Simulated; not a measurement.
# SnPb (model cell, started as NiAs type): phonons and vibrational spectra

Wanted: vibrations and spectra of SnPb (model cell, started as NiAs type); the cell is already relaxed. After the zone centre comes a 3×3×2 q mesh on a 12×12×6 k mesh.

Main program and level: unnamed code; DFT LDA, scalar-relativistic, plane waves, PAW; PAW set soft_1.

The structure was built from a prototype and need not be the compound's stable phase.

## (1) Set-up

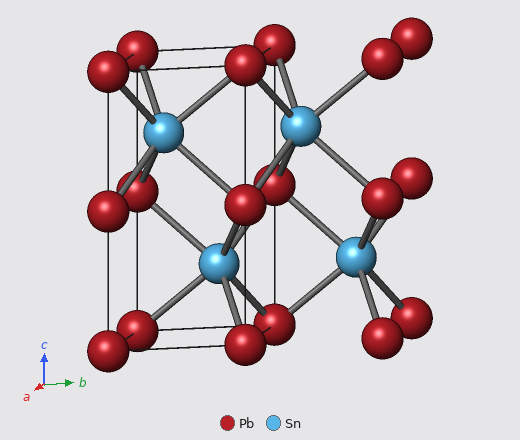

The starting structure, seen slightly off an axis (lead red, tin blue). 1×2×1 cells are drawn. Bonds to atoms that aren't drawn are left out. Some periodic images of atoms are drawn too.

## (2) Linear response at the zone centre

The cell comes from relaxations at this level that are not shown. The zone centre comes first: it holds the modes that light can see, as far as symmetry allows. No field response is asked, since the mesh shows no gap.

File input.yaml:

```yaml
crystal:
  lattice:
    - [4.1061419237, -2.9045e-06, 0.0]
    - [-2.0530684464, 3.5560246697, 0.0]
    - [0.0, 0.0, 8.0239322139]
  atoms:
    - { symbol: Pb, position: [0.0, 0.0, 0.0] }
    - { symbol: Pb, position: [0.0, 0.0, 0.5] }
    - { symbol: Sn, position: [0.3333333333, 0.6666666667, 0.25] }
    - { symbol: Sn, position: [0.6666666667, 0.3333333333, 0.75] }
kpoints:
  mp_grid: { grid: [12, 12, 6] }
hamiltonian:
  xc: lda
  pseudopotentials: { kind: paw, paw: { folder: soft_1 }, xc_functional: pbe }
scf:
  occupations: { method: methfessel_paxton, width: 0.2 }
output:
  eigenvalues: true
phonons:
  method: dfpt
```

Launch:

```sh
dft run input.yaml --threads 4 --pin off --max-ram 10240MiB --backend cpu --events-out ev --progress --plain --runs-dir out
```

Numbers of over 12 decimals in the logs are rounded to 6 here.

Output:

```text
Engine: dft, aarch64-unknown-linux-gnu
Pseudopotentials: kind: paw
Pseudopotential: Pb, paw, valence charge 14, recommended cutoff 420 eV (normal), soft_1/Pb.paw
Pseudopotential: Sn, paw, valence charge 14, recommended cutoff 420 eV (normal), soft_1/Sn.paw
Functional definition: SPW92
  exchange = slater_x
  correlation = pw_c
Crystal: 4 atoms, lattice volume = 117.162 Å³
Basis set: ecut = 420 eV, 2283 PW (Γ), exchange–correlation on 60×60×108 points (8 copies of the dense FFT grid, shifted against one another)
Bands: 34, of which v1, the nominal top of the filled ones, is band 28 counted from 1 (27 counted from 0)
Symmetry: 24 space group operations
k-points: 242 of 864 (irreducible under 2 space group operations, time reversal used)
Non-local potential: Pb, projectors of the file, l = 0: 2, l = 1: 2, l = 2: 2, l = 3: 1
Non-local potential: Sn, projectors of the file, l = 0: 2, l = 1: 2, l = 2: 2, l = 3: 1
PAW form: soft (Blöchl's): semilocal exchange-correlation on the pseudo side does not see the compensation charge
PAW frozen core: Pb, regenerated for the run's functional, and the local potential with it (the file was generated under x = pbe(κ = 0.804, μ = 0.219515), c = pbe(β = 0.066725))
PAW frozen core: Sn, regenerated for the run's functional, and the local potential with it (the file was generated under x = pbe(κ = 0.804, μ = 0.219515), c = pbe(β = 0.066725))
PAW one-centre angular grid: Pb, 590 points (default); XC on 64 Gauss nodes
PAW one-centre angular grid: Sn, 590 points (default); XC on 64 Gauss nodes
Initial density: superposition of atomic densities (chi_scale 0.1, normalization cell, long waves kept (reshape's long-wave potential 0.00 eV rms))
Initial wavefunctions: pseudopotential atomic-orbital guess
Functional: x = slater, c = lda
SCF iter   1: F=—  HF=-34967.392858 eV  |F-HF|=—  |Δ(HF+E_count)|=         —  Δρ=2.19e-2  dr2=1.18e0  ethr=3.10e-3  ⟨swp⟩=6.9  Hψ=37938  notcnv=0
preconditioner: auto → Kerker (q_TF=auto, 2.412 Å⁻¹)  [metal: Δε(μ)=0.011 eV  Ē_g=17.553 eV  σ=0.200 eV  W_gap=0.04  n_scr=36 (ndim 8)  ℏωp=25.7 eV  f_vac=0.000  D(μ)=2.28/eV (n_scr^D=10)]
SCF iter   2: F=—  HF=-34967.068344 eV  |F-HF|=—  |Δ(HF+E_count)|=   3.25e-1  S|Δr|=    0.00e0  Δρ=1.21e-2  dr2=3.87e-1  ethr=2.10e-3  ⟨swp⟩=2.0  Hψ=11348  notcnv=0  defer=167
SCF iter   3: F=—  HF=-34966.931737 eV  |F-HF|=—  |Δ(HF+E_count)|=   1.37e-1  S|Δr|=    0.00e0  Δρ=2.79e-3  dr2=1.82e-2  ethr=6.91e-4  ⟨swp⟩=2.4  Hψ=13431  notcnv=0  defer=167
SCF iter   4: F=—  HF=-34966.926373 eV  |F-HF|=—  |Δ(HF+E_count)|=   5.36e-3  S|Δr|=    0.00e0  Δρ=4.64e-4  dr2=4.32e-4  ethr=3.25e-5  ⟨swp⟩=2.9  Hψ=14143  notcnv=0  defer=167
SCF iter   5: F=—  HF=-34966.926299 eV  |F-HF|=—  |Δ(HF+E_count)|=   7.46e-5  S|Δr|=    0.00e0  Δρ=2.17e-4  dr2=1.21e-4  ethr=7.72e-7  ⟨swp⟩=2.0  Hψ=12270  notcnv=0  defer=167
SCF iter   6: F=—  HF=-34966.926277 eV  |F-HF|=—  |Δ(HF+E_count)|=   2.16e-5  S|Δr|=    0.00e0  Δρ=7.35e-5  dr2=8.37e-6  ethr=2.16e-7  ⟨swp⟩=3.0  Hψ=15328  notcnv=0  defer=167
SCF iter   7: F=—  HF=-34966.926272 eV  |F-HF|=—  |Δ(HF+E_count)|=   4.65e-6  S|Δr|=    0.00e0  Δρ=1.64e-5  dr2=2.18e-7  ethr=1.50e-8  ⟨swp⟩=2.5  Hψ=11798  notcnv=0  defer=167
SCF iter   8: F=—  HF=-34966.926275 eV  |F-HF|=—  |Δ(HF+E_count)|=   2.44e-6  S|Δr|=    0.00e0  Δρ=3.43e-6  dr2=2.37e-8  ethr=3.89e-10  ⟨swp⟩=2.2  Hψ=11281  notcnv=0  defer=167
SCF iter   9: F=—  HF=-34966.926275 eV  |F-HF|=—  |Δ(HF+E_count)|=   3.14e-9  S|Δr|=    0.00e0  Δρ=9.94e-7  dr2=2.15e-9  ethr=4.23e-11  ⟨swp⟩=2.0  Hψ=12377  notcnv=0  defer=167
SCF iter  10: F=—  HF=-34966.926275 eV  |F-HF|=—  |Δ(HF+E_count)|=  4.29e-10  S|Δr|=    0.00e0  Δρ=2.99e-7  dr2=1.38e-10  ethr=3.85e-12  ⟨swp⟩=2.0  Hψ=12306  notcnv=0  defer=167
SCF iter  11: F=-34966.926275 eV  HF=-34966.926275 eV  |F-HF|=7.28e-12  |Δ(HF+E_count)|=  1.46e-11  S|Δr|=    0.00e0  Δρ=6.62e-8  dr2=5.78e-12  ethr=1.00e-12  ⟨swp⟩=9.5  Hψ=47387  notcnv=0
SCF 1 converged in 11 iterations: F = -34966.926275 eV  dr2 = 5.78e-12
  greatest PAW one-centre occupation: 0.992 electrons in one spin orbital (limit 2), on the Sn atom at site 3 (counted from 0), in its partial waves of l = 2
DFPT response loops at Γ: preconditioner auto → Kerker (q_TF=auto, 2.412 Å⁻¹) (partly filled bands, converged f_vac=0.000); β = 1.00, the filter's whole step (`scf.mixing.beta` (0.50) is not read by the response loops under this deck's `scf.mixing.preconditioner`; to damp them name `kerker` or `kerker_dos`, under which they read `scf.mixing.beta`, and type it under 1.00, their step now; both keys bind the ground state too); Broyden in place of MSR1
SCF converged after 11 iterations
Stability not checked: this state was not tested for a lower state beside it, because cold or Methfessel-Paxton smearing, or corrected tetrahedra, fill the levels in a way that the test cannot read (fill_not_monotonic; see scf.lower_state_search)
Free energy (F): -34966.926275 eV
Harris-Foulkes:  -34966.926275 eV  (|F-HF|=7.28e-12)
Internal energy: -34966.922805 eV  (E = F + TS)
E sigma→0 (E₀):  -34966.925408 eV
Entropy (-TS):   -0.003470 eV (-0.867 meV/atom)
Fermi energy:    10.295929 eV
--- Per-component energies (eV) ---
  E_band       = -265.282420
  E_kinetic    = 928.181329
  E_local      = -4177.188743  (includes V_loc(G=0)·N_el)
  E_nonlocal   = 918.381009
  E_hartree    = 1851.721603
  E_xc         = -659.311938
  E_vxc        = -440.777814  (∫ρ·V_xc dr)
  E_paw        = -28631.094482  (= ΣΔE_a)
  E_vpaw       = -1197.322008  (= ΣTr[D̂ρ^β])
  E_aug_tail   = 0.000535  (compensation charges beyond the density's cutoff)
  E_ewald      = -5198.306653
  E_core_change = 0.694534  (= ΣΔE_core)
  E_smearing   = -0.003470  (= −TS)
  E_closure    = -0.000000  (closes the sum)
  Σ components = -34966.926275   (vs F -34966.926275, Δ=0.00e0)
--- Band table (eV; the first three rows and the last of 242) ---
  k-point 0: bands = [... 24 lower, 8.9055, 11.0810, 11.0810, 12.5193, 12.5193, 13.3319, 13.3319, 13.4350, ... 2 higher]
  k-point 1: bands = [... 24 lower, 9.6188, 11.1427, 11.1427, 12.3225, 12.3225, 12.9755, 13.5023, 13.5023, ... 2 higher]
  k-point 2: bands = [... 24 lower, 10.6554, 11.3226, 11.3226, 11.9592, 11.9592, 12.3242, 13.8080, 13.8080, ... 2 higher]
  k-point 241: bands = [... 24 lower, 7.2011, 7.2011, 8.1929, 8.1929, 10.9369, 10.9369, 11.9582, 11.9582, ... 2 higher]
--- Phonons (Γ-DFPT): 4 representative perturbations + reference, on 242 of 864 k-points (Σ response iterations 12) ---
  k mesh reduced under 2 symmetry operations, with k and −k counted as one. Each operation leaves every solved perturbation unchanged. A smaller set is not used because it would not reduce the number of displacements times k-points to solve
  ASR residual: 1.171e-4 → 0.000e0 eV/Å²; symmetrization residual: 1.095e-4 eV/Å²
  ASR residual per site (eV/Å²): 1.17e-4 1.17e-4 1.14e-4 1.14e-4
  Γ frequencies (cm⁻¹): 0.00 0.00 0.00 54.39 54.39 70.60 80.60 80.60 96.92 96.92 97.45 117.81
  non-analytic LO–TO correction: not included (Born effective charges unavailable; polar crystals: no LO–TO splitting at Γ)
```

Run time: 2.1 min. Hardware: 4 threads of Arm Neoverse V1, shared host; peak memory 2.9 GiB; 7.9 min of CPU time.

This step gave:

```yaml
volume_per_atom: 29.29 Å³
gap_on_the_k_mesh: 0 eV
sum_rule_residual_before_enforcement: 1.17e-4 eV/Å²
point_group: 6/mmm
highest_optical_mode_at_the_zone_centre_no_lo_to_term: 117.8 cm⁻¹
lowest_optical_zone_centre_mode: 54.39 cm⁻¹
```

Patterns of degenerate modes are one choice out of their space. Modes at Γ, with each element's share of the kinetic energy:

```
mode  frequency (cm⁻¹)  symmetry  Pb %  Sn %
   1               0.0  acoustic    64    36
   2               0.0  acoustic    64    36
   3               0.0  acoustic    64    36
   4              54.4       E2u   100     0
   5              54.4       E2u   100     0
   6              70.6       B2u   100     0
   7              80.6       E2g     0   100
   8              80.6       E2g     0   100
   9              96.9       E1u    36    64
  10              96.9       E1u    36    64
  11              97.5       B1g     0   100
  12             117.8       A2u    36    64
```

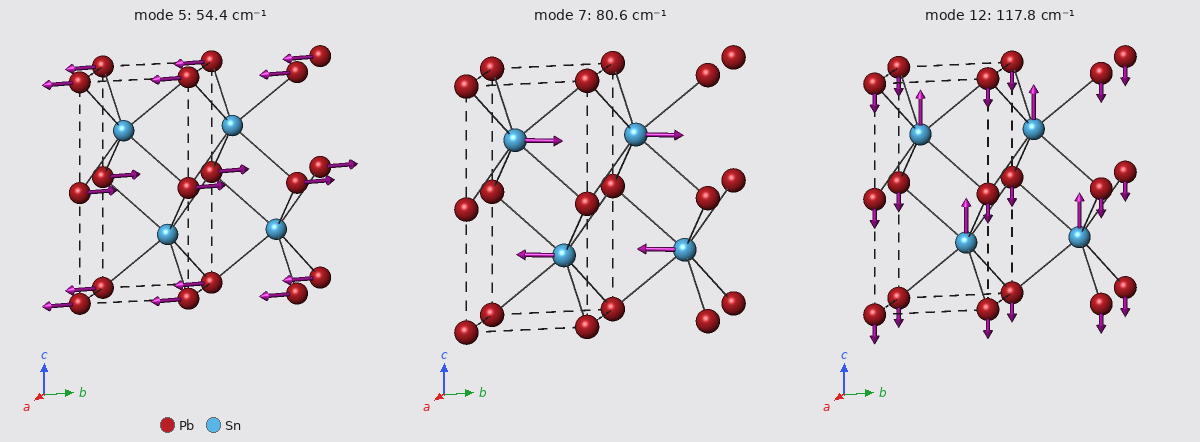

Displacement patterns of modes 5, 7 and 12 at Γ; arrows are exaggerated. Bonds to atoms that aren't drawn are left out. 1×2×1 cells are drawn. Some periodic images of atoms are drawn too.

Before it was imposed, the acoustic sum rule was missed by 1.2e-4 eV/Å². Small misses are needed for a sound result but don't prove that mesh and cutoff are converged. The lowest optical mode is real, 54.4 cm⁻¹.

## (3) The dispersion

Stability and thermal properties need the whole zone. Linear response on a 3×3×2 q mesh gives force constants as far as a supercell of that size would.

input.yaml: that of step 2 with these lines changed.

```diff
@@ -21 +21,9 @@
   method: dfpt
+  qmesh: [3, 3, 2]
+  temperatures: { t_max: 1000, t_step: 50 }
+  qpath:
+    path:
+      - [[0.0, 0.0, 0.0], [0.5, 0.0, 0.0], [0.33333333, 0.33333333, 0.0], [0.0, 0.0, 0.0], [0.0, 0.0, 0.5], [0.5, 0.0, 0.5], [0.33333333, 0.33333333, 0.5], [0.0, 0.0, 0.5]]
+      - [[0.5, 0.0, 0.5], [0.5, 0.0, 0.0]]
+      - [[0.33333333, 0.33333333, 0.5], [0.33333333, 0.33333333, 0.0]]
+    npoints: 10
```

Output:

```text
Warning: phonons: the dynamical matrix that this run interpolates holds no multipole term above the dipole-dipole one, and a site of this crystal is no centre of inversion, so its interpolated transverse optical and acoustic branches and sound speeds can stay off near Gamma, and the density of states and the thermodynamics with them. What a run solves at a wave vector of phonons.qpoints, Gamma apart, where the deck admits one, is free of this, and under fd what a larger phonons.supercell samples
[...]
Crystal: 4 atoms, lattice volume = 117.162 Å³
Basis set: ecut = 420 eV, 2283 PW (Γ), exchange–correlation on 60×60×108 points (8 copies of the dense FFT grid, shifted against one another)
Bands: 34, of which v1, the nominal top of the filled ones, is band 28 counted from 1 (27 counted from 0)
Symmetry: 24 space group operations
k-points: 76 of 864
[...]
SCF iter   1: F=—  HF=-34967.392889 eV  |F-HF|=—  |Δ(HF+E_count)|=         —  Δρ=2.19e-2  dr2=1.18e0  ethr=3.10e-3  ⟨swp⟩=6.9  Hψ=11872  notcnv=0
[...]
SCF iter  11: F=-34966.926275 eV  HF=-34966.926275 eV  |F-HF|=1.46e-11  |Δ(HF+E_count)|=    0.00e0  S|Δr|=    0.00e0  Δρ=6.62e-8  dr2=5.79e-12  ethr=1.00e-12  ⟨swp⟩=9.7  Hψ=14879  notcnv=0
SCF 1 converged in 11 iterations: F = -34966.926275 eV  dr2 = 5.79e-12
[...]
iter 1 solved again at ethr=1.52e-7 eV; its pass at ethr=3.10e-3 eV (dr2=8.52e-5 eV) is discarded
SCF iter   1: F=—  HF=-34966.926274 eV  |F-HF|=—  |Δ(HF+E_count)|=         —  Δρ=6.42e-7  dr2=8.49e-10  ethr=1.52e-7  ⟨swp⟩=3.9  Hψ=19787  notcnv=0
eigensolver tolerance schedule: the retry pair's looser diagonalisation over-reported the residual by 100339.48 of it (diagonalisation noise at an unbounded share of the residual, at the tolerance the schedule requests for it); recorded, not acted on — ethr = c·dr2/N_el stays at c = 1.0e-1
[...]
SCF iter   2: F=—  HF=-34966.926275 eV  |F-HF|=—  |Δ(HF+E_count)|=   5.10e-7  S|Δr|=    0.00e0  Δρ=3.69e-7  dr2=2.04e-10  ethr=1.52e-12  ⟨swp⟩=4.1  Hψ=7107  notcnv=0
[...]
SCF iter   5: F=-34966.926275 eV  HF=-34966.926275 eV  |F-HF|=0.00e0  |Δ(HF+E_count)|=  3.64e-11  S|Δr|=    0.00e0  Δρ=4.22e-8  dr2=3.78e-12  ethr=1.00e-12  ⟨swp⟩=4.7  Hψ=7337  notcnv=0
SCF 2 converged in 5 iterations: F = -34966.926275 eV  dr2 = 3.78e-12
phonons: the bands overlap, so this run is a metal and interpolates without the dipole-dipole term. If the crystal is really an insulator or semiconductor, its LO-TO splitting is missing
NSCF: frozen V_eff on 76 k-points
[...]
DFPT response loops at q = (0, 0, 0) (fractional): preconditioner auto → Kerker (q_TF=auto, 2.412 Å⁻¹) (partly filled bands, converged f_vac=0.000); β = 1.00, the filter's whole step (`scf.mixing.beta` (0.50) is not read by the response loops under this deck's `scf.mixing.preconditioner`; to damp them name `kerker` or `kerker_dos`, under which they read `scf.mixing.beta`, and type it under 1.00, their step now; both keys bind the ground state too); Broyden in place of MSR1
[...]
SCF converged after 11 iterations
[...]
Free energy (F): -34966.926275 eV
[...]
Internal energy: -34966.922805 eV  (E = F + TS)
E sigma→0 (E₀):  -34966.925408 eV
Entropy (-TS):   -0.003470 eV (-0.867 meV/atom)
Fermi energy:    10.295929 eV
[...]
--- Band table (eV; the first three rows and the last of 76) ---
  k-point 0: bands = [... 24 lower, 8.9055, 11.0810, 11.0810, 12.5193, 12.5193, 13.3319, 13.3319, 13.4350, ... 2 higher]
  k-point 1: bands = [... 24 lower, 9.6188, 11.1427, 11.1427, 12.3225, 12.3225, 12.9755, 13.5023, 13.5023, ... 2 higher]
  k-point 2: bands = [... 24 lower, 10.6554, 11.3226, 11.3226, 11.9592, 11.9592, 12.3242, 13.8080, 13.8080, ... 2 higher]
  k-point 75: bands = [... 24 lower, 6.6112, 6.6112, 8.7202, 8.7202, 10.4346, 10.4346, 11.1137, 11.1137, ... 2 higher]
--- Phonons (Γ-DFPT): 4 representative perturbations + reference (Σ response iterations 12) ---
  ASR residual: 6.017e-5 → 0.000e0 eV/Å²; symmetrization residual: 5.730e-5 eV/Å²
  ASR residual per site (eV/Å²): 3.89e-5 3.89e-5 6.02e-5 6.02e-5
[...]
--- Phonons (arbitrary-q DFPT): 6 irreducible q on the 3×3×2 mesh ---
  q = [0.0000, 0.0000, 0.0000] (star 1, of the zone-centre solve; hermiticity 2.87e-5, symmetrization 1.53e-6): -0.00 0.00 0.00 54.39 54.39 70.60 80.60 80.60 96.92 96.92 97.45 117.81
  q = [0.0000, 0.0000, -0.5000] (star 1, 4 solved perturbations in 908 linear systems a pass and spin channel, the states on 436 of 864 k-point pairs; hermiticity 1.50e-5, symmetrization 1.59e-6): 35.40 35.40 35.40 35.40 51.57 51.57 88.61 88.61 88.61 88.61 92.60 92.60
[...]
sum rule: each row above includes the acoustic sum rule's correction from the zone centre's row sums; it moved no ω² by more than (0.37 cm⁻¹)²
  mesh force constants: q→R imaginary residual 0.00e0; ASR residual 6.017e-5 → 0.000e0 eV/Å²; symmetrization residual 4.885e-15 eV/Å²
  interpolated dispersion: 93 rows × 12 modes
  density of states and harmonic sums: on the 18×18×8 q-mesh, interpolated from the force constants of a 3×3×2 supercell (no non-analytic term)
  largest difference from the sums on the solved wave vectors: F 6.09e-2 eV, S 7.37e-5 and C_V 1.29e-5 eV/K
  zero-point energy: 0.049254 eV/cell   skipped modes (ω ≤ 0): 124, of them read as no rigid motion or as one in doubt: 121 (6.833e-1 modes/cell left out, lowest -25.10 cm⁻¹)   left out of the sums: 5.70e-2 of the cell's modes: C_V's classical limit lies that fraction below 3 k_B per atom; for a crystal, a wire or a layer, F and S can be off by more, and a phonons.interpolated_qmesh denser along its periods is the remedy for the sampling
```

Elapsed: 26 min, on 4 threads; peak memory 6 GiB.

Numbers from this step:

```
sum-rule residual before enforcement                    : 6.02e-5 eV/Å²
lowest frequency on the path                            : -25.10 cm⁻¹
highest frequency on the path or at a solved wavevector : 117.8 cm⁻¹
lowest mode on the q mesh (acoustic modes at Γ apart)   : -24.74 cm⁻¹
```

Frequencies (cm⁻¹) solved at each irreducible wavevector; negative means imaginary. Frequencies by wavevector, by row:

```
q in reciprocal lattice units  star  mode 1  mode 2  mode 3  mode 4  mode 10  mode 11  mode 12
                        0 0 0     1       0       0       0    54.4     96.9     97.5    117.8
                     0 0 -0.5     1    35.4    35.4    35.4    35.4     88.6     92.6     92.6
                   0 0.3333 0     6   -14.3     8.8    20.1    53.8     99.3    101.7    109.3
                0 0.3333 -0.5     6    21.7    21.7    37.1    37.1     95.1    110.1    110.1
              0.3333 0.3333 0     2   -24.7    40.3    40.3      43    101.7    101.7    113.1
           0.3333 0.3333 -0.5     2   -18.8   -18.8    37.2    37.2    102.2    111.6    111.6
```

Interpolated from a 3×3×2 q mesh. The phonon branches at the labelled points (cm⁻¹):

```
    point  branch 1  branch 2  branch 3  branch 4  branch 9  branch 10  branch 11  branch 12
        Γ         0         0         0        54        97         97         98        118
        M       -25       -22        -8        60        87        101        105        112
        K       -25        40        40        43        88        102        102        113
        Γ         0         0         0        54        97         97         98        118
        A        35        35        35        35        89         89         93         93
        L        36        36        38        38       104        104        109        109
        H       -19       -19        37        37       102        102        112        112
        A        35        35        35        35        89         89         93         93
jump to L        36        36        38        38       104        104        109        109
        M       -25       -22        -8        60        87        101        105        112
jump to H       -19       -19        37        37       102        102        112        112
        K       -25        40        40        43        88        102        102        113
```

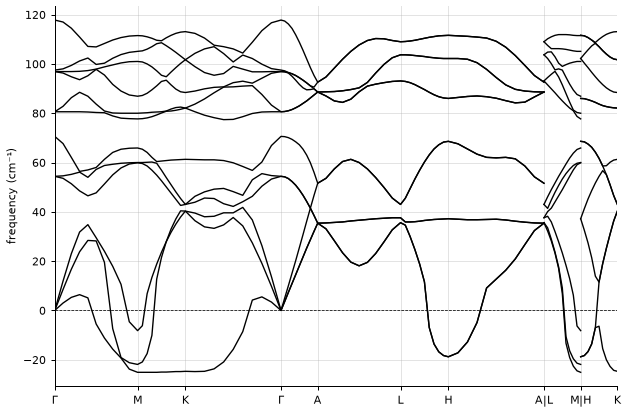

Phonon branches along the path.

(Continued in part 2 of 2.)

[Logs are printed without paths, hosts, clocks, repeated set-up lines and the standing remarks that a program may print on its own settings, such as how far it seeks lower states.]

[Hosts, paths, dates, database ids (printed as entryN), source tags and the programs' standing remarks are cut or masked in the printed files.]
